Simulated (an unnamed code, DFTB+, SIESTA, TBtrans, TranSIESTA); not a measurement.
# 2,6-naphthalenedithiolate between two C chains (relaxed at zero bias, lead layers held): electron transport, part 3 of 5

Which level of theory is enough for the transmission of 2,6-naphthalenedithiolate between two C chains (relaxed at zero bias, lead layers held)? The current runs along the third cell vector; the first and last atoms are layers of the leads.

SIESTA 5.4.2, the unnamed code, TranSIESTA 5.4.2, TBtrans 5.4.2 and DFTB+ 25.1 with libNEGF; PBE, numerical atomic orbitals (DZP), PseudoDojo norm-conserving files converted to PSML; other levels are named step by step (the session's first sound run).

So far, transmission at the Fermi level: step 3 (the same cell by plane waves) 0.0325.

### Step 5. The junction at zero bias, case PBE, DZP

This step: PBE, numerical atomic orbitals (DZP), PseudoDojo norm-conserving files converted to PSML; open system by non-equilibrium Green functions (TranSIESTA 5.4.2).

System of this step: 2,6-naphthalenedithiolate between two C chains as built, then relaxed. The cell holds 34 atoms: 26 C, 2 S and 6 H. Cell: a = 12.323 Å, b = 9.000 Å, c = 29.984 Å, α = 90.0°, β = 90.0°, γ = 90.0°. Regions: left electrode layer, 6 atoms (6 C); scattering region, 22 atoms (14 C, 2 S and 6 H); right electrode layer, 6 atoms (6 C). Vacuum lies along a and b. The structure's axis is c.

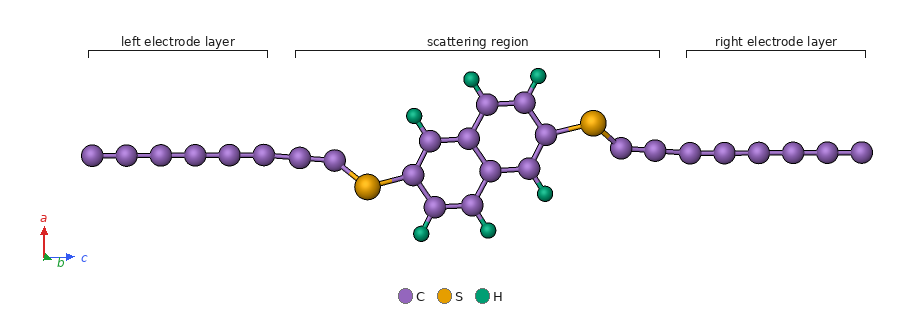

The cell of this step (carbon purple, sulfur orange, hydrogen teal).

Now the junction itself. A periodic cycle gives a start, then the density is found from Green functions with open boundaries, summed on a complex contour that starts below the deepest valence shell.

Contents of DEV.fdf:

```
SystemLabel DEV
NumberOfAtoms 34
NumberOfSpecies 3
%block ChemicalSpeciesLabel
  1 6 C
  2 16 S
  3 1 H
%endblock ChemicalSpeciesLabel
LatticeConstant 1.0 Ang
%block LatticeVectors
  12.322619 0.000000 0.000000
  0.000000 9.000000 0.000000
  0.000000 0.000000 29.983662
%endblock LatticeVectors
AtomicCoordinatesFormat Ang
%block AtomicCoordinatesAndAtomicSpecies
  6.161309 4.500000 0.640000 1
  6.161309 4.500000 1.920000 1
  6.161309 4.500000 3.200000 1
  6.161309 4.500000 4.480000 1
  6.161309 4.500000 5.760000 1
  6.161309 4.500000 7.040000 1
  6.052482 4.661022 8.365781 1
  5.956721 4.791330 9.648150 1
  4.997928 5.572341 10.780611 2
  5.424579 5.310000 12.513876 1
  7.613789 5.323511 12.550231 3
  3.246824 5.361430 12.809136 3
  6.677547 5.310385 13.146381 1
  4.231680 5.343156 13.320540 1
  6.764208 5.314464 14.584793 1
  8.963412 5.378213 14.678583 3
  4.296752 5.348566 14.713080 1
  8.025866 5.348561 15.270577 1
  3.359209 5.378212 15.305080 3
  5.558404 5.314461 15.398873 1
  8.090935 5.343151 16.663121 1
  5.645066 5.310384 16.837293 1
  9.075792 5.361430 17.174529 3
  4.708823 5.323513 17.433433 3
  6.898036 5.310012 17.469796 1
  7.324697 5.572354 19.203042 2
  6.365879 4.791314 20.335556 1
  6.270152 4.661039 21.617830 1
  6.161309 4.500000 22.943662 1
  6.161309 4.500000 24.223662 1
  6.161309 4.500000 25.503662 1
  6.161309 4.500000 26.783662 1
  6.161309 4.500000 28.063662 1
  6.161309 4.500000 29.343662 1
%endblock AtomicCoordinatesAndAtomicSpecies
XC.Functional GGA
XC.Authors PBE
PAO.BasisSize DZP
PAO.EnergyShift 0.01 Ry
PAO.SplitNorm 0.15
Mesh.Cutoff 250 Ry
ElectronicTemperature 300 K
Spin non-polarized
MaxSCFIterations 200
SCF.MustConverge true
SCF.DM.Tolerance 0.002
SCF.H.Tolerance 0.03 eV
TS.SCF.DM.Tolerance 0.0001
TS.SCF.H.Tolerance 2.205e-04 Ry
SCF.Mixer.Method Pulay
SCF.Mixer.Weight 0.1
SCF.Mixer.History 10
WriteMullikenPop 1
%block kgrid.MonkhorstPack
  1 0 0 0.0
  0 1 0 0.0
  0 0 6 0.0
%endblock kgrid.MonkhorstPack
%block TS.Elecs
  Left
  Right
%endblock TS.Elecs
%block TS.Elec.Left
  HS ELEC.TSHS
  DM-init bulk
  chemical-potential Left
  semi-inf-direction -A3
  electrode-position 1
  bulk true
  Eta 0.0001 eV
  Out-of-core true
  tbt.Out-of-core false
%endblock TS.Elec.Left
%block TS.Elec.Right
  HS ELEC.TSHS
  DM-init bulk
  chemical-potential Right
  semi-inf-direction +A3
  electrode-position end -1
  bulk true
  Eta 0.0001 eV
  Out-of-core true
  tbt.Out-of-core false
%endblock TS.Elec.Right
%block TS.ChemPots
  Left
  Right
%endblock TS.ChemPots
%block TS.ChemPot.Left
  mu V/2
  contour.eq
    begin
      C-Left
      T-Left
    end
%endblock TS.ChemPot.Left
%block TS.Contour.C-Left
  part circle
  from -40.0 eV + V/2 to -10 kT + V/2
  points 25
  method g-legendre
%endblock TS.Contour.C-Left
%block TS.Contour.T-Left
  part tail
  from prev to inf
  points 10
  method g-fermi
%endblock TS.Contour.T-Left
%block TS.ChemPot.Right
  mu -V/2
  contour.eq
    begin
      C-Right
      T-Right
    end
%endblock TS.ChemPot.Right
%block TS.Contour.C-Right
  part circle
  from -40.0 eV - V/2 to -10 kT - V/2
  points 25
  method g-legendre
%endblock TS.Contour.C-Right
%block TS.Contour.T-Right
  part tail
  from prev to inf
  points 10
  method g-fermi
%endblock TS.Contour.T-Right
TS.Elecs.Neglect.Principal true
TS.Contours.Eq.Pole 2.5 eV
%block TS.Contours.nEq
  neq
%endblock TS.Contours.nEq
%block TS.Contour.nEq.neq
  part line
  from -|V|/2 - 5 kT to |V|/2 + 5 kT
  delta 0.02 eV
  method mid-rule
%endblock TS.Contour.nEq.neq
SaveElectrostaticPotential true
DM.UseSaveDM true
SolutionMethod transiesta
TS.Voltage 0 eV
TS.SCF.dQ.Converge false
TS.Contours.nEq.Eta 0.005 eV
```

The run is started by

```
$ OMP_NUM_THREADS=1 mpirun -n 2 siesta DEV.fdf > dzp.scf0.out
```

The program printed:

```text
[set-up: chosen lines alone; mixer, timer, moment and ruler lines and repeats of a warning are left out throughout]
                           *  WELCOME TO SIESTA  *
reinit: Reading from file DEV.fdf
reinit: System Label: DEV
# WARNING: This information might be incomplete!
siesta: System type = chain
initatomlists: Number of atoms, orbitals, and projectors:     34   394   274
redata: Spin configuration                          = none
redata: Mesh Cutoff                                 =   250.0000 Ry
redata: Max. number of SCF Iter                     =      200
Total number of electrons:   122.000000
siesta: k-grid: Number of k-points = 4
ts: Voltage                                         =    0.0000 Volts
ts: Electronic temperature                          =  300.000000 K
ts: Solution method                                 =    BTD
ts:           >> Electrodes <<
ts: >> Left
ts:   Semi-infinite direction for electrode         = negative wrt. E3
ts:   Chemical shift                                =    0.000000 eV
ts:   Electronic temperature                        =  300.000000 K
ts:   Bulk H, S in electrode region                 =    T
ts: >> Right
ts:   Semi-infinite direction for electrode         = positive wrt. E3
ts:   Chemical shift                                =    0.000000 eV
ts:   Electronic temperature                        =  300.000000 K
ts:   Bulk H, S in electrode region                 =    T
ts:            >> Residual contour <<
ts:    Number of poles                              =   16
ts:          >> Equilibrium contour <<
 Left principal cell is perfect!
 Right principal cell is perfect!
Attempting to read DM, EDM from TSDE file... Failed...
Attempting to read DM from file... Failed...
transiesta: Initialization run using siesta
InitMesh: MESH = 120 x 90 x 288 = 3110400
InitMesh: Mesh cutoff (required, used) =   250.000   254.987 Ry
[...]
iscf     Eharris(eV)        E_KS(eV)     FreeEng(eV)     dDmax    Ef(eV) dHmax(eV)
   scf:    1    -4908.676025    -4909.369796    -4909.369798  1.940658 -5.688609 15.066056
   scf:    2    -4927.009505    -4922.163716    -4922.163716  0.201030 -5.854300  4.912199
   scf:    3    -4924.454989    -4923.365929    -4923.365929  0.022585 -5.700962  3.870919
   scf:    4    -4926.385606    -4925.346203    -4925.346203  0.060890 -5.112920  1.544099
   scf:    5    -4925.687375    -4925.567600    -4925.567600  0.026080 -4.811587  1.099271
   scf:    6    -4925.664704    -4925.649706    -4925.649706  0.017558 -4.656937  0.462497
   scf:    7    -4925.664280    -4925.662768    -4925.662768  0.004965 -4.660523  0.138698
   scf:    8    -4925.665725    -4925.665211    -4925.665211  0.002595 -4.651405  0.121805
   scf:    9    -4925.666043    -4925.665746    -4925.665746  0.000896 -4.653797  0.042773
   scf:   10    -4925.666373    -4925.666166    -4925.666166  0.001796 -4.663344  0.038921
   scf:   11    -4925.666321    -4925.666251    -4925.666251  0.000289 -4.663720  0.020379
SCF Convergence by DM+H criterion
max |DM_out - DM_in|         :     0.0002892989
max |H_out - H_in|      (eV) :     0.0203788536
SCF cycle converged after 11 iterations
[...]
*  WELCOME TO TRANSIESTA  *
[...]
transiesta: Initializing bulk DM in electrodes.
[...]
transiesta: Charge distribution, target =    122.00000
Total charge                  [Q]  :    121.75311
Device                        [D]  :     72.29105
Left                          [E1] :    22.36468
Left                 / device [C1] :     1.54874
Right                         [E2] :    22.36468
Right                / device [C2] :     1.54864
Other                         [O]  :      1.63532
Excess charge                [dQ]  : -2.46886E-01
ts-q:         D        E1        C1        E2        C2         dQ
ts-q:   102.920    22.365   -31.814    22.365   -32.224 -0.368E+02
[...]
iscf     Eharris(eV)        E_KS(eV)     FreeEng(eV)     dDmax    Ef(eV) dHmax(eV)
ts-scf:    1     5382.287388    -2470.432957    -2470.432957 72.534566 -4.663720197.765895
ts-q:    93.569    22.365     1.846    22.365     1.850  0.216E+02
[... 38 further cycles ...]
ts-scf:   40    -6154.557229    -6156.360973    -6156.360973  0.058498 -4.663720  1.883972
ts-q:    72.479    22.365     1.467    22.365     1.467 -0.221E+00
ts-scf:   41    -6144.735857    -6150.823792    -6150.823792  0.157360 -4.663720  0.550165
ts-q:    72.541    22.365     1.504    22.365     1.506 -0.840E-01
ts-scf:   42    -6154.925653    -6152.881269    -6152.881269  0.066316 -4.663720  0.305939
ts-q:    72.510    22.365     1.488    22.365     1.487 -0.150E+00
ts-scf:   43    -6150.884278    -6151.899283    -6151.899283  0.031839 -4.663720  0.131873
ts-q:    72.531    22.365     1.500    22.365     1.500 -0.105E+00
ts-scf:   44    -6153.294970    -6152.593460    -6152.593460  0.021541 -4.663720  0.164567
ts-q:    72.520    22.365     1.493    22.365     1.493 -0.128E+00
ts-scf:   45    -6151.890574    -6152.246302    -6152.246302  0.010535 -4.663720  0.017466
ts-q:    72.519    22.365     1.493    22.365     1.493 -0.130E+00
ts-scf:   46    -6152.200247    -6152.223508    -6152.223508  0.000613 -4.663720  0.008180
ts-q:    72.518    22.365     1.492    22.365     1.492 -0.134E+00
ts-scf:   47    -6152.099135    -6152.161966    -6152.161966  0.001818 -4.663720  0.018938
ts-q:    72.518    22.365     1.493    22.365     1.492 -0.132E+00
ts-scf:   48    -6152.217812    -6152.189617    -6152.189617  0.000790 -4.663720  0.007410
ts-q:    72.519    22.365     1.493    22.365     1.493 -0.131E+00
ts-scf:   49    -6152.207826    -6152.198635    -6152.198635  0.000304 -4.663720  0.003720
ts-q:    72.519    22.365     1.493    22.365     1.493 -0.131E+00
ts-scf:   50    -6152.218551    -6152.208494    -6152.208494  0.000293 -4.663720  0.000449
ts-q:    72.519    22.365     1.493    22.365     1.493 -0.131E+00
ts-scf:   51    -6152.208153    -6152.208324    -6152.208324  0.000030 -4.663720  0.000338
SCF Convergence by DM+H criterion
max |DM_out - DM_in|         :     0.0000300337
max |H_out - H_in|      (eV) :     0.0003382905
     Q(TS) - Q(dev)          :    -0.1306628322
SCF cycle converged after 51 iterations
[...]
siesta: E_KS(eV) =            -4924.4087
[...]
Max    2.181528    constrained
[...]
Max    2.098835    constrained
[...]
transiesta: Charge distribution, target =    122.00000
Total charge                  [Q]  :    121.86934
Device                        [D]  :     72.51911
Left                          [E1] :    22.36468
Left                 / device [C1] :     1.49280
Right                         [E2] :    22.36468
Right                / device [C2] :     1.49274
Other                         [O]  :      1.63532
Excess charge                [dQ]  : -1.30663E-01
[...]
siesta: Final energy (eV):
siesta:  Band Struct. =   -1583.358283
siesta:       Kinetic =    3142.755149
siesta:       Hartree =    8697.012173
siesta:         Edftu =       0.000000
siesta:       Eso     =       0.000000
siesta:    Ext. field =       0.000000
siesta:         Exch. =   -1572.912758
siesta:         Corr. =    -144.911253
siesta:     Bulk bias =       0.000000
siesta:   Exch.-corr. =   -1717.824011
siesta:  Ion-electron =  -20261.300110
siesta:       Ion-ion =    5214.948059
siesta:       Ekinion =       0.000000
siesta: D3 dispersion =       0.000000
siesta:         Total =   -4924.408740
ts:         E-dN  =       0.000000
ts:     Band Stru =    -987.399100
ts:       Kinetic =    1852.412617
ts:      Ion-elec =  -20198.757161
ts:         Total =   -6152.208324
siesta:         Fermi =      -4.663720
[...]
WARNING: BASIS_ENTHALPY and BASIS_HARRIS_ENTHALPY files are deprecated. They will be removed in future releases.
[...]
dhscf: Vacuum level (max, mean) =   -0.072731   -0.339818 eV
[...]
Job completed
Job completed
```

Hardware: 2 MPI ranks of Intel Xeon at 2.50GHz (Skylake/Cascade Lake), shared host.

This step gave:

* orbitals: 394
* excess charge of the open region: -0.131 e

The open region is not held to a fixed charge; it ends 0.13 electron under neutrality, which is much: levels can be shifted.

### Step 6. Transmission at zero bias, case PBE, DZP

This step: PBE, numerical atomic orbitals (DZP), PseudoDojo norm-conserving files converted to PSML; open system by non-equilibrium Green functions (TBtrans 5.4.2).

T(E) comes from the Green function of the saved Hamiltonian with both leads attached, energy by energy.

Contents of TBT.fdf:

```
TS.Voltage 0 eV
%block TBT.k
  1 0 0 0.0
  0 1 0 0.0
  0 0 1 0.0
%endblock TBT.k
%block TBT.Contour.line
  from -2.0125 eV to 2.0125 eV
  delta 0.025 eV
  method mid-rule
%endblock TBT.Contour.line
TBT.T.Bulk true
TBT.DOS.Gf true
TBT.T.Eig 3
TBT.Elecs.Eta 0.0001 eV
TBT.DOS.A true
TBT.Current.Orb true
%include DEV.fdf
```

The run is started by

```
$ OMP_NUM_THREADS=1 mpirun -n 2 tbtrans TBT.fdf > dzp.tbt0.out
```

The program printed:

```text
[set-up: chosen lines alone; mixer, timer, moment and ruler lines and repeats of a warning are left out throughout]
                           *  WELCOME TO TBtrans  *
reinit: Reading from file TBT.fdf
reinit: System Label: DEV
tbt: Number of transport k-points = 1
tbt: Electronic temperature (reference)             =  300.0000 K
tbt: No applied bias
tbt:           >> Electrodes <<
tbt: >> Left
tbt:   Chemical shift                               =    0.000000 eV
tbt:   Electronic temperature                       =  300.000000 K
tbt:   Electrode self-energy imaginary Eta          =  0.1000E-03 eV
tbt: >> Right
tbt:   Chemical shift                               =    0.000000 eV
tbt:   Electronic temperature                       =  300.000000 K
tbt:   Electrode self-energy imaginary Eta          =  0.1000E-03 eV
ts:              >> TBtrans contour <<
 Left principal cell is perfect!
 Right principal cell is perfect!
Region (22): [A]-device
  [ 7 -- 28 ]
  [ 1 -- 6 ]
  [ 7 -- 11 ]
  [ 29 -- 34 ]
  [ 24 -- 28 ]
Region (4): [TRI] device region
tbt: Estimated file size of DEV.TBT.nc: 24.451 MB
[...]
Currents (ensure entire Fermi function window):
Left -> Right, V [V] / I [A]:  0.00000     V /  0.00000     A
Left -> Right, V [V] / P [W]:  0.00000     V /  0.00000     W
```

This step gave:

```
transmission at the Fermi level : 0.03130
open channels of the lead       : 2.000
conductance                     : 0.03139 G₀
thermopower                     : 5.118 μV/K
```

One spin. Table of transmission by energy, zero at the Fermi level:

```
energy (eV)  transmission
    -2.0000         0.156
    -1.7500         0.700
    -1.6500         0.998
    -1.5000         0.707
    -1.2500         0.323
    -1.0000         0.161
    -0.7500        0.0896
    -0.5000        0.0561
    -0.2500        0.0395
     0.0000        0.0313
     0.2500        0.0280
     0.5000        0.0287
     0.7500        0.0348
     1.0000        0.0534
     1.2500         0.127
     1.5000         0.806
     1.5500         1.000
     1.7500         0.154
     2.0000        0.0255
```

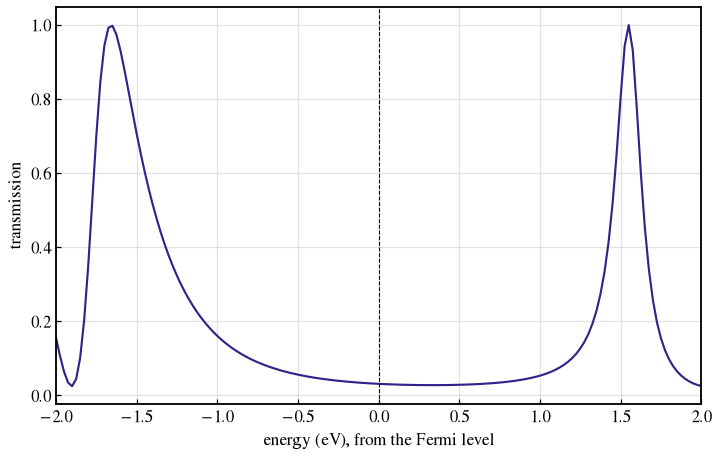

Transmission against energy.

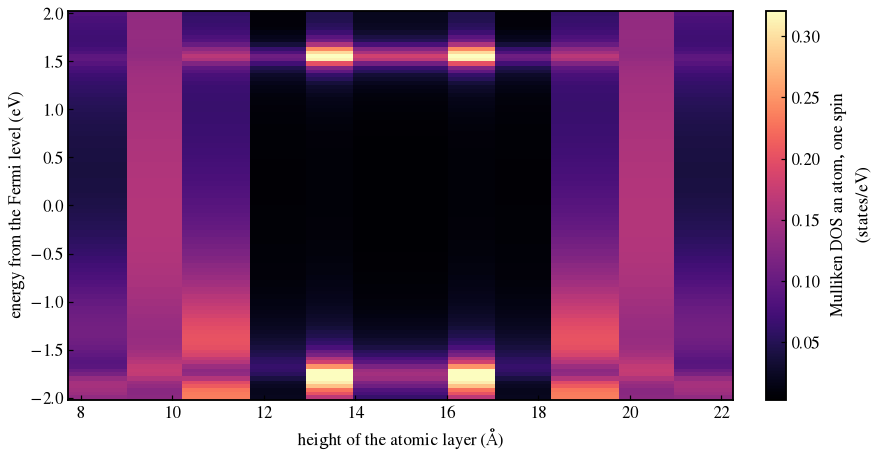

Mulliken DOS an atom, one spin over height of the atomic layer and energy from the Fermi level.

One spin. The open channels of the lead stays at 2.00 for energy from -2 to 2 eV.

The density of states, device has structure finer than the step of the table below, so its rows give means over 0.25 eV, whole bins alone (the curve runs from -2 to 2 eV). Peaks (eV: height): -1.775: 3.47, 1.550: 3.89.

One spin; device region. Density of states, device against energy, zero at the Fermi level; means over each step:

| energy (eV) | density of states, device (states/eV) |
| --- | --- |
| -1.75 | 3.13 |
| -1.50 | 1.83 |
| -1.25 | 1.27 |
| -1.00 | 1.04 |
| -0.75 | 0.892 |
| -0.50 | 0.788 |
| -0.25 | 0.714 |
| 0.00 | 0.664 |
| 0.25 | 0.632 |
| 0.50 | 0.619 |
| 0.75 | 0.627 |
| 1.00 | 0.679 |
| 1.25 | 0.935 |
| 1.50 | 2.78 |
| 1.75 | 1.47 |

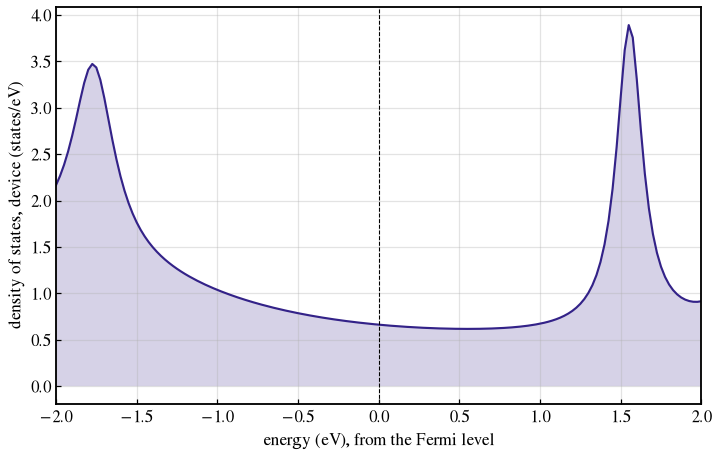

Density of states, device, plotted against energy.

Table of eigenchannel transmission by energy, zero at the Fermi level:

```csv
energy (eV),channel 1,channel 2
-2.000,0.156,4.1e-4
-1.500,0.707,3.3e-5
-1.000,0.161,8.5e-7
-0.500,0.0561,1.3e-5
0.000,0.0313,2.5e-5
0.500,0.0287,3.0e-5
1.000,0.0534,2.0e-5
1.500,0.806,4.1e-6
2.000,0.0215,0.00400
```

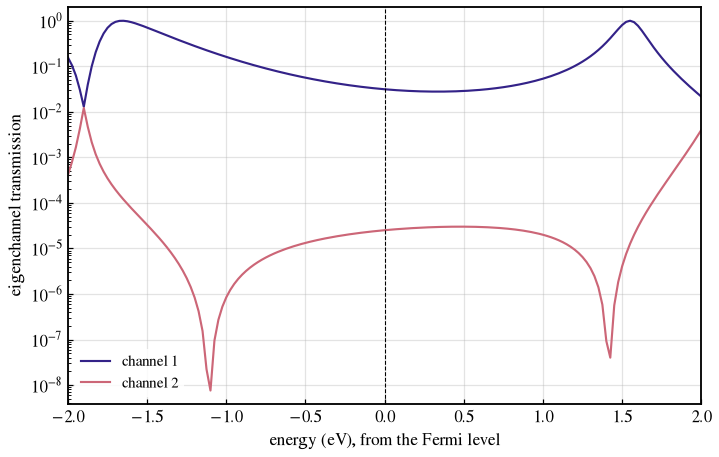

Eigenchannel transmission against energy.

The conductance is 0.0314 G0. At the Fermi level one eigenchannel carries it, with T = 0.031. The thermopower is positive, since T(E) falls through the Fermi level. By hand: With G0 = 2e²/h = 77.48 µS, G = 0.0314 × 77.48 µS = 2.43 µS, a resistance of 411 kΩ. Mott's formula S = −(π²k²T/3e) d ln T/dE has the factor 7.33 µV/K × eV at 300 K; T(−0.05 eV) = 0.03249 and T(+0.05 eV) = 0.03031 give a slope of -0.694 per eV and S ≈ 5.09 µV/K, against 5.12 from the full integral. The shot noise follows from the channels: F = ΣT(1 − T)/ΣT = 0.0303 / 0.0313 = 0.97.

### Step 7. The junction at zero bias, case basis SZP

This step: PBE, numerical atomic orbitals (SZP), PseudoDojo norm-conserving files converted to PSML; open system by non-equilibrium Green functions (TranSIESTA 5.4.2).

Changed here: basis SZP. A smaller basis is cheaper as a rule and a larger one more complete; the conductance shows what that is worth. The electrode was run again at this level first.

Edit DEV.fdf of step 5 so:

```diff
@@ -53,3 +53,3 @@
 XC.Authors PBE
-PAO.BasisSize DZP
+PAO.BasisSize SZP
 PAO.EnergyShift 0.01 Ry
```

The run is started by

```
$ OMP_NUM_THREADS=1 mpirun -n 2 siesta DEV.fdf > szp.scf0.out
```

The program printed:

```text
[...]
initatomlists: Number of atoms, orbitals, and projectors:     34   276   274
siesta: k-grid: Number of k-points = 4
ts: Voltage                                         =    0.0000 Volts
Attempting to read DM, EDM from TSDE file... Failed...
Attempting to read DM from file... Failed...
InitMesh: MESH = 120 x 90 x 288 = 3110400
[...]
iscf     Eharris(eV)        E_KS(eV)     FreeEng(eV)     dDmax    Ef(eV) dHmax(eV)
[...]
ts-scf:    8    -6037.439270    -6037.426081    -6037.426081  0.000604 -6.806335  0.022878
[...]
ts-q:    72.664    22.848     1.117    22.848     1.117 -0.254E+00
ts-scf:   11    -6037.478512    -6037.473451    -6037.473451  0.000069 -6.806335  0.001533
[...]
SCF Convergence by DM+H criterion
max |DM_out - DM_in|         :     0.0000691336
max |H_out - H_in|      (eV) :     0.0015326267
     Q(TS) - Q(dev)          :    -0.2535585771
SCF cycle converged after 11 iterations
Total charge                  [Q]  :    121.74644
Excess charge                [dQ]  : -2.53559E-01
siesta:         Total =   -4891.532202
siesta:         Fermi =      -6.806335
dhscf: Vacuum level (max, mean) =    0.027010   -0.444568 eV
Job completed
```

This step gave:

```yaml
orbitals: 276
excess_charge_of_the_open_region: -0.254 e
```

The open region is not held to a fixed charge; it ends 0.25 electron under neutrality, which is much: levels can be shifted. The largest force on an atom between the electrode layers and over 3 Å from them is 2.1 eV/Å.

[end of part 3 of 5]

[Logs are printed without paths, hosts, clocks, repeated set-up lines and the standing remarks that a program may print on its own settings, such as how far it seeks lower states.]

[Hosts, paths, dates, database ids (printed as entryN), source tags and the programs' standing remarks are cut or masked in the printed files.]

[The hand estimate by Mott's formula is printed only where it lies within 25 % of the full integral.]
